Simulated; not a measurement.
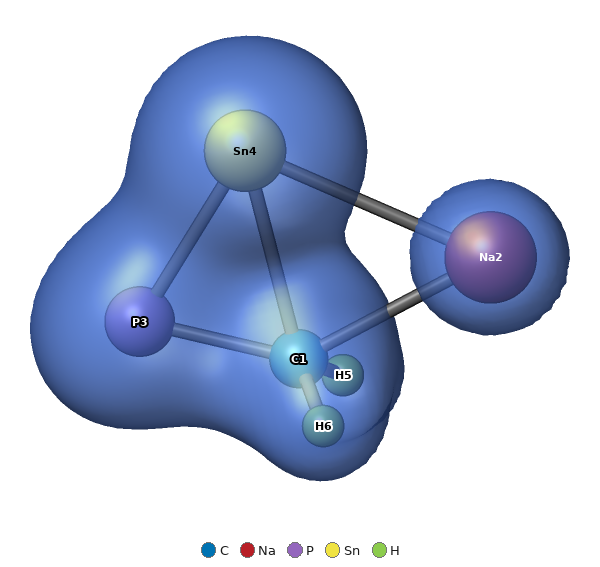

Figure. CH$_{2}$NaPSn. Isosurface of the electron density at 0.2 e/Å³ (blue), seen at a tilt.

Geometry: B3LYP-D3(BJ)/def2-SVP; core potentials replace the inner electrons of Sn.

Computed with isolated molecule in a Gaussian basis; Kohn-Sham density functional theory, functional PBE0.

Input

```
crystal:
  periodic: [false, false, false]
  atoms:
    - {symbol: C, position_ang: [-1.244764, 1.910814, -0.495834]}
    - {symbol: Na, position_ang: [-0.670948, -0.421371, 0.294632]}
    - {symbol: P, position_ang: [-0.413253, 3.545782, -0.636217]}
    - {symbol: Sn, position_ang: [1.145482, 1.981937, 0.286042]}
    - {symbol: H, position_ang: [-1.508229, 1.426464, -1.451040]}
    - {symbol: H, position_ang: [-2.071717, 1.857695, 0.232028]}
basis:
  gaussian: {orbitals: def2-TZVPD}
hamiltonian: {xc: {name: PBE0}}
output: {forces: true, orbitals: {seedname: orbitals}}
```

Command:

```sh
dft run input.yaml --threads 2 --pin off --max-ram 4350MiB --events-out events.jsonl --progress --plain --runs-dir runs
```

Q: How is the density connected at this value?

A: At this value the surface falls into two separate pieces. It bridges the sampled C–P (1.84 Å), Sn–P (2.39 Å) and C–Sn (2.52 Å) contacts, where the density stays above the isovalue. It is pinched off along the sampled C–Na (2.53 Å) contacts. On the grid the lowest density along these lines, outside the cores, is 0.98 e/Å³ (C–P, 1.84 Å), 0.54 e/Å³ (Sn–P, 2.39 Å), 0.35 e/Å³ (C–Sn, 2.52 Å) and 0.14 e/Å³ (C–Na, 2.53 Å).

Cost: the run behind this (6 atoms in its input) took 6.6 s on 2 threads of Arm Neoverse V2. The host was shared with other jobs. The program was a development build.
